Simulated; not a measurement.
**Band gap of Ge7H2 (hydrogen-terminated (110) film, 7 layers) from density functionals to GW**

Wanted: a ladder of band gaps for Ge7H2 (hydrogen-terminated (110) film, 7 layers), from density functionals to G0W0.

Calculated with an electronic-structure code; density functionals, hybrids and G0W0, plane waves, PAW.

## Step 1: The structure

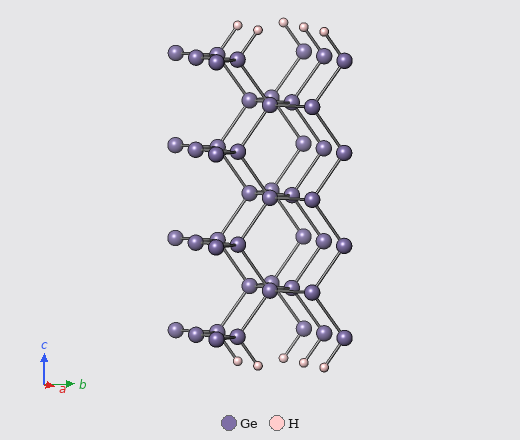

The starting structure, seen from the side, with the c axis up (germanium purple, hydrogen pink). 2×1×1 cells are drawn. Some periodic images of atoms are drawn too.

The cell holds 18 atoms: 14 Ge and 4 H. Cell: a = 4.001 Å, b = 5.658 Å, c = 52.200 Å, α = 90.0°, β = 90.0°, γ = 90.0°. It derives from Ge. Vacuum lies along c.

The structure was relaxed with PBEsol (ions only). The runs that relaxed it are not among those shown. The Coulomb interaction is cut off across the vacuum.

The logs state that the PAW files were generated under PBE.

## Step 2: PBEsol on the 6×4×1 mesh

Levels along a band path and on the mesh show where this functional puts the band edges.

This step: DFT, PBEsol, plane waves, PAW; PAW set soft_1.

Input file input.yaml:

```yaml
crystal:
  lattice:
    - [4.000810168, 0.0, 0.0]
    - [0.0, 5.658, 0.0]
    - [0.0, 0.0, 52.2]
  atoms:
    - { symbol: Ge, position: [0.0, 0.002935227, 0.3854004687] }
    - { symbol: Ge, position: [0.0, 0.7500073154, 0.423252716] }
    - { symbol: Ge, position: [0.5, 0.4999926846, 0.423252716] }
    - { symbol: Ge, position: [0.5, 0.247064773, 0.3854004687] }
    - { symbol: Ge, position: [0.0, -0.0002189843, 0.4615857768] }
    - { symbol: Ge, position: [0.0, 0.7502259622, 0.5] }
    - { symbol: Ge, position: [0.5, 0.4997740378, 0.5] }
    - { symbol: Ge, position: [0.5, 0.2502189843, 0.4615857768] }
    - { symbol: Ge, position: [0.0, -0.0002189843, 0.5384142232] }
    - { symbol: Ge, position: [0.0, 0.7500073154, 0.576747284] }
    - { symbol: Ge, position: [0.5, 0.4999926846, 0.576747284] }
    - { symbol: Ge, position: [0.5, 0.2502189843, 0.5384142232] }
    - { symbol: Ge, position: [0.0, 0.002935227, 0.6145995313] }
    - { symbol: Ge, position: [0.5, 0.247064773, 0.6145995313] }
    - { symbol: H, position: [0.0, 0.8436491525, 0.3611881682] }
    - { symbol: H, position: [0.5, 0.4063508475, 0.3611881682] }
    - { symbol: H, position: [0.0, 0.8436491525, 0.6388118318] }
    - { symbol: H, position: [0.5, 0.4063508475, 0.6388118318] }
  periodic: [true, true, false]
kpoints:
  mp_grid: { grid: [6, 4, 1] }
  band_path:
    path: [[0, 0, 0], [0.5, 0, 0], [0.5, 0.5, 0], [0, 0.5, 0], [0, 0, 0]]
    npoints: 10
hamiltonian:
  xc: pbesol
  pseudopotentials: { kind: paw, paw: { folder: soft_1 }, xc_functional: pbe }
scf:
  occupations: { method: fermi_dirac, width: 0.02 }
  n_extra_bands: 10
output:
  eigenvalues: true
  write_density: true
  write_potential: true
  elf: true
  volumetric_format: npy
```

Run with:

```bash
$ dft run input.yaml --threads 3 --pin off --max-ram 92160MiB --backend cuda --events-out ev --progress --plain --runs-dir out --devices 1 --max-vram 13GiB
```

Numbers of over 12 decimals in the logs are rounded to 6 here.

Log:

```text
scf.n_extra_bands = 10 over 100 filled bands (N_el = 200.0): the run solves 110 bands
GPUs: using 1 of 1 available (devices: 1).
Engine: dft, x86_64-unknown-linux-gnu
Pseudopotentials: kind: paw
Pseudopotential: Ge, paw, valence charge 14, recommended cutoff 420 eV (normal), soft_1/Ge.paw
Pseudopotential: H, paw, valence charge 1, recommended cutoff 420 eV (normal), soft_1/H.paw
Functional definition: PBEsol
  exchange = pbesol_x
  correlation = pbesol_c
device memory: the entry about to start is reckoned to put 8.8 GiB on a device that reports 57.4 GiB free (of which the cap on the GPU budget leaves the run 13.0 GiB)
GPU FFT provider: cuFFT
GPU libraries: cuBLAS 13.8.2, cuFFT 12.4.0, cuSOLVER 12.3.4
Crystal: 18 atoms, lattice volume = 1181.630 Å³
Basis set: ecut = 420 eV, 23197 PW (Γ)
Bands: 110, of which v1, the nominal top of the filled ones, is band 100 counted from 1 (99 counted from 0)
Symmetry: 8 space group operations
Space group: Pmma (ITA 51), of the structure as read, at distance tolerance 1.1e-4 Å
k-points: 12 of 24
Non-local potential: Ge, projectors of the file, l = 0: 2, l = 1: 2, l = 2: 3, l = 3: 1
Non-local potential: H, projectors of the file, l = 0: 2, l = 1: 1
PAW form: soft (Blöchl's): semilocal exchange-correlation on the pseudo side does not see the compensation charge
PAW frozen core: Ge, regenerated for the run's functional, and the local potential with it (the file was generated under x = pbe(κ = 0.804, μ = 0.219515), c = pbe(β = 0.066725))
PAW one-centre angular grid: Ge, 590 points (default); XC on 64 Gauss nodes
PAW one-centre angular grid: H, 110 points (default); XC on 64 Gauss nodes
Initial density: superposition of atomic densities (neutral atoms: chi_scale 0, normalization atom)
Initial wavefunctions: pseudopotential atomic-orbital guess
GPU buffer pool allocated for 388800 grid points (all kernels)
GPU transforms: local potential and band sums: pruned to the plane-wave sphere, on 27×40×360
Functional: x = pbesol(κ = 0.804, μ = 0.123457), c = pbesol(β = 0.046)
iter 1 solved again at ethr=2.80e-3 eV; its pass at ethr=3.10e-3 eV (dr2=5.61e0 eV) is discarded
SCF iter   1: F=—  HF=-59611.780103 eV  |F-HF|=—  |Δ(HF+E_count)|=         —  Δρ=2.39e-2  dr2=5.57e0  ethr=2.80e-3  ⟨swp⟩=1.0  Hψ=7564  notcnv=0
preconditioner: auto → Resta (q_TF=auto, 2.029 Å⁻¹)  ε∞=1.5  [insulator: Δε(μ)=0.575 eV  Ē_g=20.984 eV  σ=0.020 eV  W_gap=1.00  n_scr=176 (ndim 8)  ℏωp=15.3 eV  f_vac=0.680  D(μ)=0.00/eV (n_scr^D=0)  ε∞_Penn≈1.5  vacuum switching on, ρ_ref=3.2e-2 e/Å³]
SCF iter   2: F=—  HF=-59610.704838 eV  |F-HF|=—  |Δ(HF+E_count)|=    1.08e0  Δρ=1.12e-2  dr2=1.26e0  ethr=2.78e-3  ⟨swp⟩=2.8  Hψ=1690  notcnv=0
SCF iter   3: F=—  HF=-59610.680543 eV  |F-HF|=—  |Δ(HF+E_count)|=   2.43e-2  Δρ=3.14e-3  dr2=2.03e0  ethr=6.28e-4  ⟨swp⟩=3.8  Hψ=2181  notcnv=0  defer=41
SCF iter   4: F=—  HF=-59610.454595 eV  |F-HF|=—  |Δ(HF+E_count)|=   2.26e-1  Δρ=1.32e-3  dr2=5.12e-2  ethr=6.28e-4  ⟨swp⟩=3.9  Hψ=1990  notcnv=0  defer=39
SCF iter   5: F=—  HF=-59610.449133 eV  |F-HF|=—  |Δ(HF+E_count)|=   5.46e-3  Δρ=6.69e-4  dr2=3.80e-3  ethr=2.56e-5  ⟨swp⟩=3.5  Hψ=2093  notcnv=0  defer=42
SCF iter   6: F=—  HF=-59610.449868 eV  |F-HF|=—  |Δ(HF+E_count)|=   7.35e-4  Δρ=2.08e-4  dr2=3.57e-4  ethr=1.90e-6  ⟨swp⟩=3.0  Hψ=1734  notcnv=0  defer=42
SCF iter   7: F=—  HF=-59610.449837 eV  |F-HF|=—  |Δ(HF+E_count)|=   3.14e-5  Δρ=4.83e-5  dr2=2.07e-5  ethr=1.78e-7  ⟨swp⟩=2.9  Hψ=1785  notcnv=0  defer=42
SCF iter   8: F=—  HF=-59610.450248 eV  |F-HF|=—  |Δ(HF+E_count)|=   4.12e-4  Δρ=1.35e-5  dr2=1.83e-6  ethr=1.04e-8  ⟨swp⟩=3.2  Hψ=2714  notcnv=0  defer=42
SCF iter   9: F=—  HF=-59610.450250 eV  |F-HF|=—  |Δ(HF+E_count)|=   2.08e-6  Δρ=4.40e-6  dr2=4.11e-7  ethr=9.17e-10  ⟨swp⟩=2.8  Hψ=2520  notcnv=0  defer=42
SCF iter  10: F=-59610.450250 eV  HF=-59610.450250 eV  |F-HF|=4.32e-8  |Δ(HF+E_count)|=   1.23e-7  Δρ=1.14e-6  dr2=4.65e-8  ethr=5.00e-11  ⟨swp⟩=14.2  Hψ=5176  notcnv=0
SCF 1 converged in 10 iterations: F = -59610.450250 eV  dr2 = 4.65e-8
[...]
device memory: the entry about to start is reckoned to put 7.4 GiB on a device that reports 66.6 GiB free (of which the cap on the GPU budget leaves the run 12.9 GiB)
NSCF: frozen V_eff on 41 k-points
WARN: The output density's exchange-correlation potential varies sharply where the density is thin. Do not read a vacuum level from v_tot or v_xc, or from such a field of the output density. On a cell that repeats whose density bears no net charge and no dipole along the vacuum's axis use v_es (v_loc + v_h of the components); under efield.dipole_correction with no amplitude use v_es + v_field, which holds any externa [...]
SCF converged after 10 iterations
Free energy (F): -59610.450250 eV
Harris-Foulkes:  -59610.450250 eV  (|F-HF|=4.32e-8)
Internal energy: -59610.450250 eV  (E = F + TS)
E sigma→0 (E₀):  -59610.450250 eV
Entropy (-TS):   -0.000000 eV (-0.000 meV/atom)
Fermi energy:    -3.958331 eV
--- Per-component energies (eV) ---
  E_band       = -4618.020725
  E_kinetic    = 1350.815492
  E_local      = -1361738.310878  (includes V_loc(G=0)·N_el)
  E_nonlocal   = 3079.413897
  E_hartree    = 678870.929428
  E_xc         = -1027.264666
  E_vxc        = -953.940172  (∫ρ·V_xc dr)
  E_paw        = -27622.159538  (= ΣΔE_a)
  E_vpaw       = -4097.786984  (= ΣTr[D̂ρ^β])
  E_aug_tail   = -0.003320  (compensation charges beyond the density's cutoff)
  E_ewald      = 647463.278206
  E_core_change = 12.851129  (= ΣΔE_core)
  E_smearing   = -0.000000  (= −TS)
  E_closure    = -0.000000  (closes the sum)
  Σ components = -59610.450250   (vs F -59610.450250, Δ=0.00e0)
--- Band table (eV; the first three rows and the last of 12) ---
  k-point 0: bands = [... 96 lower, -5.0072, -4.6399, -4.5011, -4.1997, -3.3415, -3.3343, -3.0374, -2.8143, ... 6 higher]
  k-point 1: bands = [... 96 lower, -5.1955, -5.0057, -5.0004, -4.9755, -3.3171, -3.2834, -3.1956, -2.8285, ... 6 higher]
  k-point 2: bands = [... 96 lower, -5.6814, -5.6200, -5.6174, -5.5416, -3.7169, -3.5338, -3.0381, -2.7974, ... 6 higher]
  k-point 11: bands = [... 96 lower, -6.1227, -6.1227, -5.7638, -5.7638, -3.2942, -3.2942, -2.0101, -2.0101, ... 6 higher]
```

Wall time 15 s (1 × NVIDIA H100 80GB HBM3 (shared by 6 runs) with 3 threads of AMD EPYC 7R13 (Zen 3), shared host); peak memory 1.6 GiB.

Numbers from this step:

| Item | Value |
| --- | --- |
| filled bands | 100 |
| gap | 0.4828 eV |
| valence top at | Γ |
| conduction bottom at | Y |
| least direct gap | 0.8583 eV |
| cell height | 52.2 Å |
| thickness between outer atoms | 14.49 Å |
| ionisation potential (top face) | 4.200 eV |
| electron affinity (top face) | 3.717 eV |

Over mesh and path the gap is 0.483 eV, from k = Γ to k = (0.000, 0.500, 0.000). The least direct gap found is 0.858 eV, at k = Γ. The program's warnings for this run: xc potential rough in thin density.

## Step 3: PBEsol+SOC on the 6×4×1 mesh

This run has two-component orbitals with spin-orbit coupling.

This step: DFT, PBEsol with spin-orbit coupling, plane waves, PAW; PAW set soft_1.

input.yaml: that of step 2 with these lines changed.

```diff
@@ -28,15 +28,14 @@
   band_path:
-    path: [[0, 0, 0], [0.5, 0, 0], [0.5, 0.5, 0], [0, 0.5, 0], [0, 0, 0]]
-    npoints: 10
+    path: [[0.0, 0.0, 0.0], [0.5, 0.0, 0.0], [0.5, 0.5, 0.0], [0.0, 0.5, 0.0]]
+    npoints: 1
 hamiltonian:
   xc: pbesol
-  pseudopotentials: { kind: paw, paw: { folder: soft_1 }, xc_functional: pbe }
+  pseudopotentials: { kind: paw_fr, paw: { folder: soft_1 }, xc_functional: pbe }
 scf:
   occupations: { method: fermi_dirac, width: 0.02 }
-  n_extra_bands: 10
+  n_extra_bands: 20
+magnetization:
+  noncollinear: true
+  spin_orbit: true
 output:
   eigenvalues: true
-  write_density: true
-  write_potential: true
-  elf: true
-  volumetric_format: npy
```

Log:

```text
[...]
GPUs: using 1 of 1 available (devices: 1).
[...]
non-collinear run that drives no moment, with spin-orbit: no starting moment large enough to seed its density (crystal.atoms[].spin), no starting occupations that ask for one, no magnetisation constraint and no magnetic field, so the semilocal B_xc is pinned to zero
GPU FFT provider: cuFFT
GPU libraries: cuBLAS 13.8.2, cuFFT 12.4.0, cuSOLVER 12.3.4
Crystal: 18 atoms, lattice volume = 1181.630 Å³
Basis set: ecut = 420 eV, 23197 PW (Γ)
Bands: 220, of which v1, the nominal top of the filled ones, is band 200 counted from 1 (199 counted from 0)
Symmetry: 8 space group operations + 8 with time reversal
[...]
k-points: 12 of 24
Projection manifold: j_resolved (fully-relativistic pseudo-atomic orbitals)
[...]
GPU buffer pool allocated for 388800 grid points (all kernels)
[...]
site 14: m = (+0.0000, +0.0000, +0.0000) μB, |m| = 0.0000 μB  (R = 0.64 Å)
  site 15: m = (+0.0000, +0.0000, +0.0000) μB, |m| = 0.0000 μB  (R = 0.64 Å)
  site 16: m = (+0.0000, +0.0000, +0.0000) μB, |m| = 0.0000 μB  (R = 0.64 Å)
  site 17: m = (+0.0000, +0.0000, +0.0000) μB, |m| = 0.0000 μB  (R = 0.64 Å)
Free energy (F): -59611.768209 eV
[...]
Internal energy: -59611.768208 eV  (E = F + TS)
E sigma→0 (E₀):  -59611.768208 eV
Entropy (-TS):   -0.000000 eV (-0.000 meV/atom)
Fermi energy:    -3.946635 eV
[...]
--- Band table (eV; the first three rows and the last of 12) ---
  k-point 0: bands = [... 196 lower, -4.4978, -4.4978, -4.1784, -4.1784, -3.3383, -3.3383, -3.3317, -3.3317, ... 16 higher]
  k-point 1: bands = [... 196 lower, -4.9729, -4.9729, -4.9165, -4.9165, -3.3159, -3.3159, -3.2816, -3.2816, ... 16 higher]
  k-point 2: bands = [... 196 lower, -5.5775, -5.5775, -5.4908, -5.4908, -3.7149, -3.7149, -3.5319, -3.5319, ... 16 higher]
  k-point 11: bands = [... 196 lower, -5.7480, -5.7480, -5.7480, -5.7480, -3.2926, -3.2926, -3.2926, -3.2926, ... 16 higher]
[key lines of the parts left out:]
SCF converged after 10 iterations
Magnetization: |M| = 0.0000 μB,  M = (+0.0000, +0.0000, +0.0000) μB
```

The job ended after 22 s (1 × NVIDIA H100 80GB HBM3 (shared by 6 runs) with 3 threads; peak memory 1.8 GiB; 32 s of CPU time).

This step gave:

```
gap                             : 0.4635 eV
valence top at                  : Γ
conduction bottom at            : Y
least direct gap                : 0.8401 eV
cell height                     : 52.2 Å
thickness between outer atoms   : 14.49 Å
ionisation potential (top face) : 4.178 eV
electron affinity (top face)    : 3.715 eV
```

Over mesh and listed points the gap is 0.464 eV, from k = Γ to k = (0.000, 0.500, 0.000). The least direct gap found is 0.840 eV, at k = Γ. PBEsol+SOC against PBEsol: 0.464 − 0.483 = −0.019 eV, with the same mesh, set of files (read in its fully relativistic form for the spin-orbit run) and cutoff, and both edges at the same k points. The spin-orbit run sees mesh and listed points alone, so its gap is an upper bound: the coupling can move an edge off these points, and the change over the zone, its sign included where it is small, is not known.

## Step 4: HSE06 on the 6×4×1 mesh

HSE06 mixes in a quarter of exact exchange at short range.

This step: DFT, HSE06, plane waves, PAW; PAW set soft_1.

input.yaml: that of step 3 with these lines changed.

```diff
@@ -31,11 +31,12 @@
 hamiltonian:
-  xc: pbesol
-  pseudopotentials: { kind: paw_fr, paw: { folder: soft_1 }, xc_functional: pbe }
+  xc: hse06
+  pseudopotentials: { kind: paw, paw: { folder: soft_1 } }
 scf:
-  occupations: { method: fermi_dirac, width: 0.02 }
-  n_extra_bands: 20
-magnetization:
-  noncollinear: true
-  spin_orbit: true
+  occupations: { method: fixed }
+  n_extra_bands: 10
 output:
   eigenvalues: true
+  write_density: true
+  write_potential: true
+  elf: true
+  volumetric_format: npy
```

Log:

```text
[...]
GPUs: using 1 of 1 available (devices: 1).
[...]
davidson cushion auto → on  (no smearing: the cushion is to keep the highest requested band from converging to the state above it; pin scf.eigensolver.cushion to override)
[...]
GPU FFT provider: cuFFT
GPU libraries: cuBLAS 13.8.2, cuFFT 12.4.0, cuSOLVER 12.3.4
Crystal: 18 atoms, lattice volume = 1181.630 Å³
Basis set: ecut = 420 eV, 23197 PW (Γ)
[...]
k-point 0: bands = [... 96 lower, -5.4000, -4.9870, -4.8652, -4.5424, -3.0630, -2.8653, -2.7382, -2.5126, ... 6 higher]
  k-point 1: bands = [... 96 lower, -5.6163, -5.4011, -5.3874, -5.3565, -3.0083, -2.9307, -2.8310, -2.5172, ... 6 higher]
  k-point 2: bands = [... 96 lower, -6.1454, -6.0777, -6.0724, -5.9974, -3.3552, -3.2112, -2.6734, -2.5059, ... 6 higher]
  k-point 11: bands = [... 96 lower, -6.6194, -6.6194, -6.2269, -6.2269, -2.9361, -2.9361, -1.5869, -1.5869, ... 6 higher]
  the weakly bound empty levels are not read free of the cell's end (exact_exchange)
[key lines of the parts left out:]
Free energy (F): -60204.839969 eV
Fermi energy:    -4.542373 eV
```

The job ended after 4.5 min (1 × NVIDIA H100 80GB HBM3 (shared by 6 runs) with 3 threads; peak memory 3.9 GiB; 6.9 min of CPU time).

Numbers from this step:

```yaml
gap: 1.187 eV
valence_top_at: Γ
conduction_bottom_at: Y
least_direct_gap: 1.479 eV
ionisation_potential_top_face: 4.542 eV
electron_affinity_top_face: 3.355 eV
exact_exchange_fraction: 0.25
```

Over mesh and listed points the gap is 1.187 eV, from k = Γ to k = (0.000, 0.500, 0.000). The least direct gap found is 1.479 eV, at k = Γ. HSE06 against PBEsol: 1.187 − 0.483 = +0.704 eV, with the same mesh, files and cutoff, and both edges at the same k points. The program's warnings for this run: metallic iterate; xc potential rough in thin density.

(Part 1 of 2 ends here.)

[Paths, hosts, dates, memory and timing lines, banners, echoed tables and standing remarks are left out of the program output.]

[Logs are printed without paths, hosts, clocks, repeated set-up lines and the standing remarks that a program may print on its own settings, such as how far it seeks lower states.]

[Runs of the session that timed out or met a known fault of the program may be left out.]

[Cells called generated may have been cut or substituted from an entry of the Crystallography Open Database or the Materials Project.]

[Hosts, paths, dates, database ids (printed as entryN), source tags and the programs' standing remarks are cut or masked in the printed files.]
